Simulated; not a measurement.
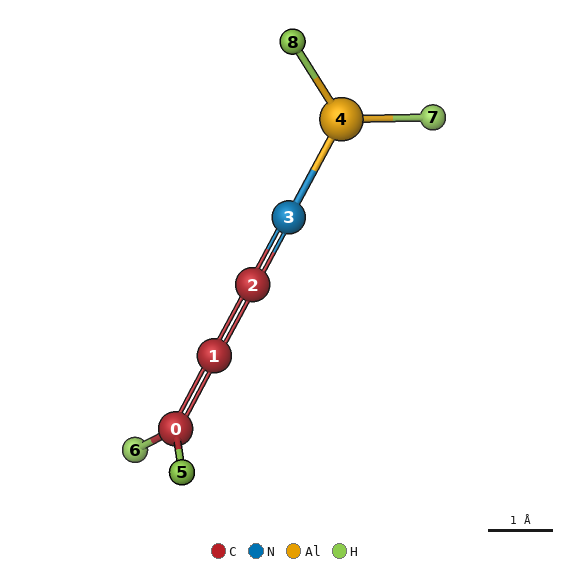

The structure as it stands in the input. Atoms are numbered from 0, in the order of the input.

The calculation was set up as follows.

```yaml
crystal:
  periodic: [false, false, false]
  atoms:
    - {symbol: C, position_ang: [0.998142, 2.112967, -1.426004]}
    - {symbol: C, position_ang: [0.538802, 1.093334, -0.744366]}
    - {symbol: C, position_ang: [0.070742, 0.106997, -0.080373]}
    - {symbol: N, position_ang: [-0.365958, -0.827355, 0.547742]}
    - {symbol: Al, position_ang: [-1.011382, -2.186514, 1.465849]}
    - {symbol: H, position_ang: [0.346670, 2.910295, -1.783666]}
    - {symbol: H, position_ang: [2.055175, 2.216062, -1.670698]}
    - {symbol: H, position_ang: [-1.485336, -3.443499, 0.640560]}
    - {symbol: H, position_ang: [-1.058455, -2.028683, 3.033856]}
basis:
  gaussian: {orbitals: "6-31G*"}
hamiltonian: {xc: {name: revPBE}, dispersion: d3bjatm}
md: {timestep: 1 fs, n_steps: 20, ensemble: nvt_langevin, temperature: 500, initial_velocities: maxwell_boltzmann, friction: 0.01, seed: 313}
```

Command:

```sh
dft run in.yaml --threads 2 --pin off --events-out ev --progress --plain --max-ram 4352MiB
```

What the program printed (its end):

```
mean field -11257.79248353 eV, -413.7162429638 hartree, gradient 2.7e-5 eV, S^2 0.000000; 1 other end points of the search recorded, 0 dependent functions left out
the calculation of the forces begins
reference -11257.79254048 eV, -413.7162450566 hartree; 21, 21 occupied and 66, 66 virtual orbitals, 1045 factors
md step    20: t =    20.00 fs  T =   320.7 K  F+E_penalty+E_count = -11258.18328355 eV  E_kin = 0.373136 eV  (30 SCF iters, 3 dispersion substeps)
Total energy: -11258.18334050 eV, -413.7306066927 hartree
Atom 0 at     0.936099     2.136591    -1.502364 Å, force     0.585696    -0.593493     0.381167 eV/Å
Atom 1 at     0.562931     1.199984    -0.627788 Å, force    -0.612159    -0.920784    -0.002556 eV/Å
Atom 2 at     0.025648     0.189629     0.005437 Å, force    -0.122372    -0.611464     0.611383 eV/Å
Atom 3 at    -0.403837    -0.825325     0.601446 Å, force     0.756221     1.975230    -1.061866 eV/Å
Atom 4 at    -0.995272    -2.275945     1.430763 Å, force    -0.010517    -0.737899     0.147326 eV/Å
Atom 5 at     0.227097     2.866652    -1.906014 Å, force     0.067632     0.225254    -0.143825 eV/Å
Atom 6 at     2.000847     2.148189    -1.840482 Å, force    -0.538263     0.370089     0.021131 eV/Å
Atom 7 at    -1.274989    -3.529517     0.401937 Å, force    -0.023473     0.382763     0.472767 eV/Å
Atom 8 at    -0.990133    -2.196699     3.059381 Å, force    -0.102764    -0.089696    -0.425528 eV/Å
Dipole moment:     0.024614     0.204809    -0.150449 e Å
```

Self-consistency was reached.

Cost: the run behind this (9 atoms in its input) took 29 s on 2 threads of Arm Neoverse V1. The host was shared, so the time is rough. The program was a development build.
